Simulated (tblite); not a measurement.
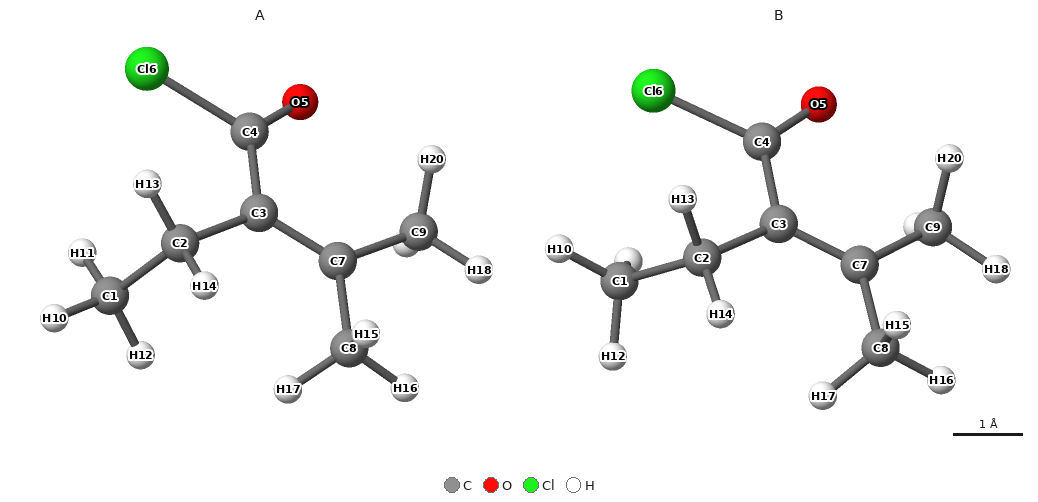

Two geometries of C$_{7}$H$_{11}$ClO, drawn at one scale. One is the start of a relaxation, the other its converged end. A ball-and-stick model, seen at a tilt.

Method: tblite 0.8.0, GFN2-xTB geometry optimisation, gas phase. 

Question: Which geometry has the lower energy?

Answer: Structure A is the relaxed one. The largest move after the best rigid fit is that of an H atom, 1.06 Å. By element the largest moves are H 1.06 Å, Cl 0.41 Å, C 0.26 Å, O 0.10 Å. Some distances before and after: C–O 1.251 → 1.194 Å, C–H 1.125 → 1.089 Å, C–Cl 1.765 → 1.792 Å, C–C 1.332 → 1.357 Å. Among the angles between lasting bonds that change: H–C–H 113.5° → 106.3°, C–C–H 106.3° → 111.5°, C–C–H 106.1° → 110.9°. Groups turn about C–C by about 50°. The energy falls by 65.2 kJ/mol in 96 geometry steps. The run took 0.76 s on 1 thread of Arm Neoverse V2 (shared host).
